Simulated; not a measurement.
**CH2FOSi (SMILES [O][SiH]=CF) (doublet): density, localisation and related maps**

| atom | x (Å) | y (Å) | z (Å) |
| --- | --- | --- | --- |
| O | 2.1737 | -0.4077 | 0.4380 |
| Si | 0.8602 | -0.0915 | -0.3020 |
| C | -0.8058 | 0.0639 | 0.4478 |
| F | -1.0128 | -0.0932 | 1.7453 |
| H | 0.7141 | 0.1417 | -1.7626 |
| H | -1.7270 | 0.2883 | -0.1115 |

These are results of an electronic-structure code, UKS B3LYP/def2-SVP, not measurements.

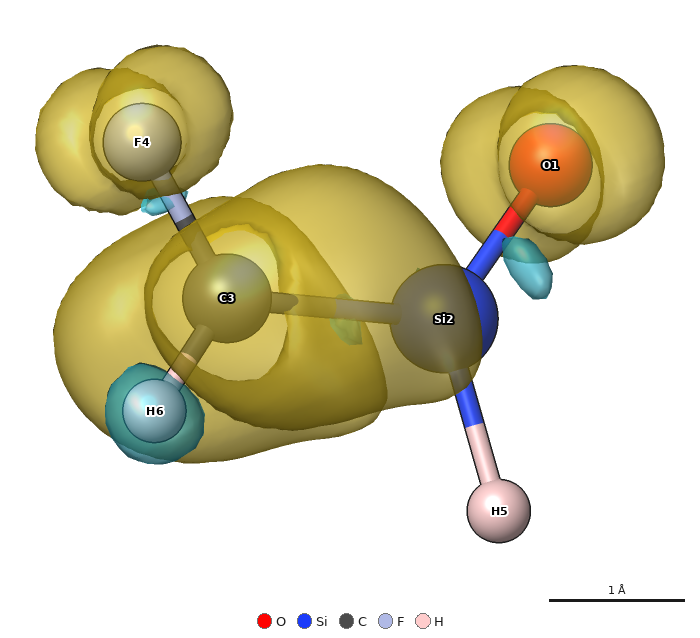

Figure 1. Isosurfaces of the spin density (α minus β) at +0.015 (yellow) and −0.015 e/Å³ (cyan), seen at a tilt.

Question: Where is the unpaired spin?

Answer: The unpaired spin (1 electron) lies mostly on C3 (about 0.6), O1 (about 0.1), F4 (about 0.1) and Si2 (about 0.1), in electrons by Hirshfeld's partition.

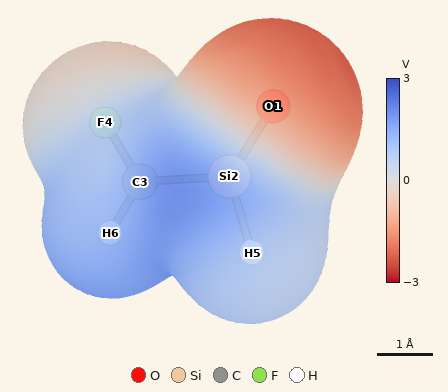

Figure 2. The electrostatic potential painted on the density surface at 0.002 e/bohr³, seen at a tilt; red is negative and blue positive.

Question: Where is the surface potential most negative and most positive?

Answer: The most negative region (about −2.2 V, or −51 kcal/mol for a unit charge) lies over O1, the most positive (about +2.0 V, or +46 kcal/mol for a unit charge) over Si2. O1 is a likely acceptor of a hydrogen bond.

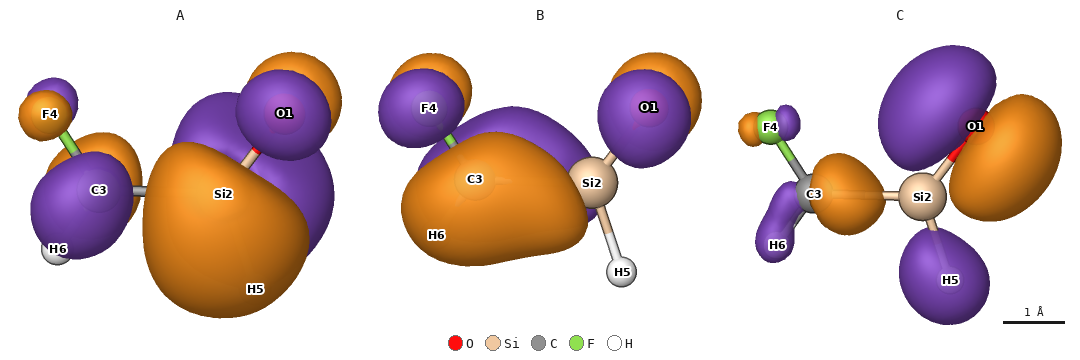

Figure 3. Three frontier orbitals at ±0.1 Å⁻³ᐟ² (orange and purple are the two phases), in no order.

Question: Order the three orbitals by energy and name them. All are α orbitals.

Answer: C is the HOMO−1 (α) (−7.87 eV). Its weight (Hirshfeld) is mainly on O1 (about 75 %); it is symmetric in the molecular plane (an in-plane orbital: σ, lone-pair or in-plane π type); largely a lone pair of O1. B is the HOMO (α) (−7.12 eV). It lies mainly on C3 (about 50 %), F4 (about 15 %) and O1 (about 15 %); it changes sign across the molecular plane (π type); π-antibonding (a node) across O1–Si2 and C3–F4. A is the LUMO (α) (−1.09 eV). By Hirshfeld shares it lies mainly on Si2 (about 60 %), O1 (about 15 %) and C3 (about 15 %); it changes sign across the molecular plane (π type).

Question: What is the gap between the highest occupied and lowest empty α orbitals?

Answer: 6.03 eV between the orbital energies.

The B3LYP/def2-SVP relaxation behind this (6 atoms in its input) took 21 s of wall time on one thread of Arm Neoverse V2. The command was `dft run input.yaml --threads 1 --pin off --max-ram 2048MiB --backend cpu --events-out ev --progress --plain --runs-dir out`. The host was shared, and the program was a development build.
